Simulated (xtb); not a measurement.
# C4H10P+ (SMILES C[PH+]1CCC1) at GFN1-xTB

Aim: the vertical singlet–triplet gap of C4H10P+ at GFN1-xTB, from 2 runs. 

Program for the calculation: xtb 6.7.1.

1 further run of the same task is left out (set aside as unsound or not needed).

### Step 1. The structure to begin with

The species is C4H10P+ (15 atoms), meant as a singlet with charge +1. As SMILES, `C[PH+]1CCC1`. Geometry: relaxed at GFN2-xTB.

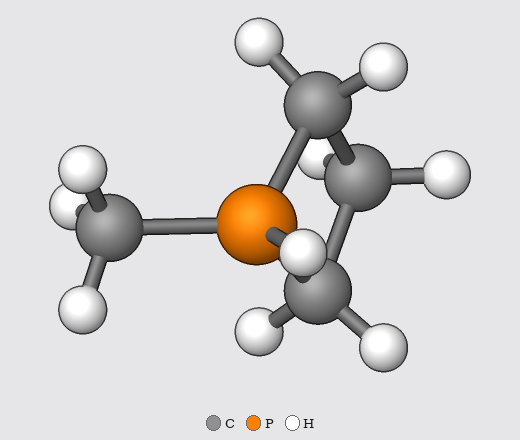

The structure, seen from a chosen angle (carbon grey, phosphorus orange, hydrogen white).

### Step 2. Energy and gradient at GFN1-xTB

The input, in.coord:

```
$coord angs
    -1.3252800     1.3932800     0.9031100  C
    -0.5003800    -0.1892300     0.6498600  P
     1.3127800    -0.1688100     0.4360400  C
     1.1572600    -0.6578200    -1.0301800  C
    -0.3876500    -0.8168600    -1.0610100  C
    -1.1116000     1.7667900     1.9056200  H
    -0.9598300     2.1087300     0.1647600  H
    -2.4033900     1.2729300     0.7878200  H
    -0.9646200    -1.1051800     1.5736300  H
     1.7617600     0.8185100     0.5410500  H
     1.8486200    -0.8632400     1.0817700  H
     1.6786900    -1.5931300    -1.2175100  H
     1.5145300     0.0724000    -1.7521200  H
    -0.8944000    -0.1938900    -1.7975800  H
    -0.7264900    -1.8444900    -1.1852600  H
$end
```

Launch:

```
$ xtb in.coord --gfn1 --grad -c 1 -u 0 --parallel 1 > run.log
```

Standard output:

```text
* xtb version 6.7.1
[...]
[WARNING] Please study the warnings concerning your input carefully
-1- prog_main_parseArguments: The use of '--gfn1' is discouraged, please use '--gfn 1' next time
########################################################################
[...]
          :  # basis functions                  46          :
[...]
          :  # electrons                        30          :
[...]
          :  Hamiltonian                  GFN1-xTB          :
[...]
          :  net charge                          1          :
          :  unpaired electrons                  0          :
[...]
   *** convergence criteria satisfied after 11 iterations ***
[...]
         ::                     SUMMARY                     ::
         :::::::::::::::::::::::::::::::::::::::::::::::::::::
         :: total energy             -16.012703427053 Eh    ::
         :: gradient norm              0.008593446851 Eh/a0 ::
         :: HOMO-LUMO gap              6.202951989968 eV    ::
         ::.................................................::
         :: SCC energy               -16.222610324381 Eh    ::
         :: -> electrostatic           0.104389524072 Eh    ::
         :: repulsion energy           0.215657368842 Eh    ::
         :: dispersion energy         -0.005750471513 Eh    ::
         :: halogen bond corr.         0.000000000000 Eh    ::
         :: add. restraining           0.000000000000 Eh    ::
         :: total charge               1.000000000000 e     ::
         :::::::::::::::::::::::::::::::::::::::::::::::::::::
[...]
        15        2.0000           -0.6599657             -17.9586 (HOMO)
        16                         -0.4320114             -11.7556 (LUMO)
[...]
     #   Z sym  total        # sym  WBO       # sym  WBO       # sym  WBO
 ---------------------------------------------------------------------------
     1   6      3.977 --     2      1.005     7      0.944     8      0.939
                             6      0.939
     2  15      4.063 --     1      1.005     3      0.978     5      0.978
                             9      0.847
     3   6      3.978 --     4      0.980     2      0.978    10      0.953
                            11      0.952
     4   6      3.982 --     5      0.980     3      0.980    13      0.978
                            12      0.976
     5   6      3.978 --     4      0.980     2      0.978    14      0.953
                            15      0.952
     6   1      0.986 --     1      0.939
     7   1      0.988 --     1      0.944
     8   1      0.986 --     1      0.939
[...]
          | TOTAL ENERGY              -16.012703427053 Eh   |
          | GRADIENT NORM               0.008593446851 Eh/α |
          | HOMO-LUMO GAP               6.202951989968 eV   |
           -------------------------------------------------
[...]
```

Standard error:

```text
normal termination of xtb
```

Wall time 0.03 s (1 thread of Arm Neoverse V1, shared host).

### Step 3. The triplet, same level

The input, geom.xyz:

```xyz
15

C     -1.32528000     1.39328000     0.90311000
P     -0.50038000    -0.18923000     0.64986000
C      1.31278000    -0.16881000     0.43604000
C      1.15726000    -0.65782000    -1.03018000
C     -0.38765000    -0.81686000    -1.06101000
H     -1.11160000     1.76679000     1.90562000
H     -0.95983000     2.10873000     0.16476000
H     -2.40339000     1.27293000     0.78782000
H     -0.96462000    -1.10518000     1.57363000
H      1.76176000     0.81851000     0.54105000
H      1.84862000    -0.86324000     1.08177000
H      1.67869000    -1.59313000    -1.21751000
H      1.51453000     0.07240000    -1.75212000
H     -0.89440000    -0.19389000    -1.79758000
H     -0.72649000    -1.84449000    -1.18526000
```

Launch:

```
$ xtb geom.xyz --gfn 1 --grad -c 1 --uhf 2 | tee run.log
```

Standard output:

```text
* xtb version 6.7.1
[...]
          :  # basis functions                  46          :
[...]
          :  # electrons                        30          :
[...]
          :  Hamiltonian                  GFN1-xTB          :
[...]
          :  net charge                          1          :
          :  unpaired electrons                  2          :
[...]
   *** convergence criteria satisfied after 14 iterations ***
[...]
         ::                     SUMMARY                     ::
         :::::::::::::::::::::::::::::::::::::::::::::::::::::
         :: total energy             -15.774711873453 Eh    ::
         :: gradient norm              0.144253327949 Eh/a0 ::
         :: HOMO-LUMO gap              1.076944400004 eV    ::
         ::.................................................::
         :: SCC energy               -15.984618770781 Eh    ::
         :: -> electrostatic           0.100905653948 Eh    ::
         :: repulsion energy           0.215657368842 Eh    ::
         :: dispersion energy         -0.005750471513 Eh    ::
         :: halogen bond corr.         0.000000000000 Eh    ::
         :: add. restraining           0.000000000000 Eh    ::
         :: total charge               1.000000000036 e     ::
         :::::::::::::::::::::::::::::::::::::::::::::::::::::
[...]
        16        1.0000           -0.4099244             -11.1546 (HOMO)
        17                         -0.3703475             -10.0777 (LUMO)
[...]
     #   Z sym  total        # sym  WBO       # sym  WBO       # sym  WBO
 ---------------------------------------------------------------------------
     1   6      3.902 --     7      0.955     2      0.944     6      0.930
                             8      0.930
     2  15      3.609 --     1      0.944     9      0.839     5      0.722
                             3      0.722
     3   6      3.703 --    10      0.931     4      0.930    11      0.928
                             2      0.722     5      0.101
     4   6      3.865 --    13      0.968    12      0.945     3      0.930
                             5      0.929
     5   6      3.703 --    14      0.931     4      0.929    15      0.928
                             2      0.722     3      0.101
     6   1      1.002 --     1      0.930
     7   1      0.989 --     1      0.955
     8   1      1.001 --     1      0.930
[...]
          | TOTAL ENERGY              -15.774711873453 Eh   |
          | GRADIENT NORM               0.144253327949 Eh/α |
          | HOMO-LUMO GAP               1.076944400004 eV   |
           -------------------------------------------------
[...]
```

Standard error:

```text
normal termination of xtb
```

Run time: 0.034 s. Hardware: 1 thread of Arm Neoverse V1, shared host.

### Step 4. Outcome

At GFN1-xTB:

| quantity | value |
| --- | --- |
| singlet: total energy | -16.01270 Eh |
| singlet: HOMO energy | -17.96 eV |
| singlet: LUMO energy | -11.76 eV |
| singlet: HOMO–LUMO gap | 6.20 eV |
| singlet: dispersion energy | -15.10 kJ/mol |
| singlet: largest force on an atom | 0.208 eV/Å |
| triplet: total energy | -15.77471 Eh |
| triplet: HOMO energy (partly filled) | -11.15 eV |
| triplet: LUMO energy | -10.08 eV |
| triplet: dispersion energy | -15.10 kJ/mol |
| triplet: largest force on an atom | 6.095 eV/Å |
| vertical energy of the triplet above the singlet | 6.476 eV |

In words: The method runs without spin polarisation, so open shells lack the exchange term that lowers high spin: such gaps come out too high and can have the wrong sign. At this shape the triplet lies 6.48 eV (149 kcal/mol) above the singlet. Mulliken charges (singlet) run from -0.05 on C1 to +0.15 on H9. Mulliken charges (triplet) run from -0.04 on C1 to +0.14 on H9.
